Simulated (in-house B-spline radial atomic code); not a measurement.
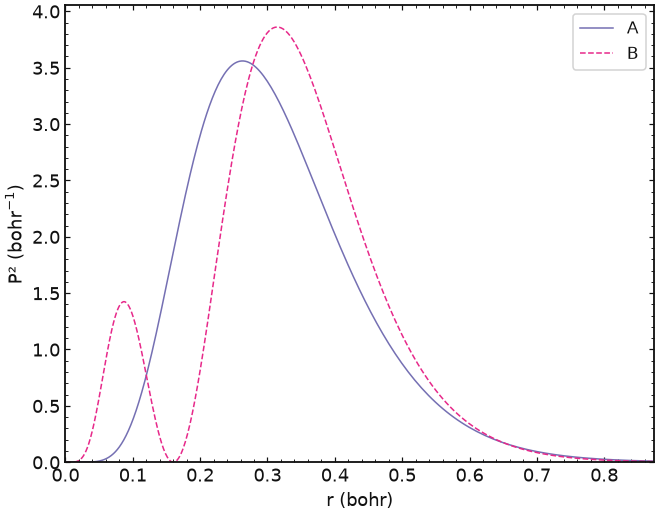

System: the americium ion Am³⁵⁺, configuration [Kr] 4d10 4f14. The calculation used an in-house B-spline radial code at this level: non-relativistic LC-wPBE, spin-polarised, spherical density, exact exchange averaged over the configuration, point nucleus, basis-set limit.

```
Z = 95
electrons = 60.0
configuration = [Kr] 4d10 4f14
hamiltonian = nr
method = lc_wpbe
spin_polarised = True
exact_exchange = averaged over the configuration
```

Launched within a batch that task.json describes:
```bash
python run_scf.py task.json out
```

The plot shows the radial probability densities P² of 4d and 4f.

Question: Which curve belongs to which orbital?

Answer: A is 4f; B is 4d. 4f: outer maximum at 0.263 bohr, ⟨r⟩ = 0.316 bohr, 0 nodes, eigenvalue −1510 eV; 4d: outer maximum at 0.314 bohr, ⟨r⟩ = 0.336 bohr, 1 node, eigenvalue −1858 eV.

Time and hardware: the calculation behind this took 0.53 s of wall time on one thread (processor not recorded).
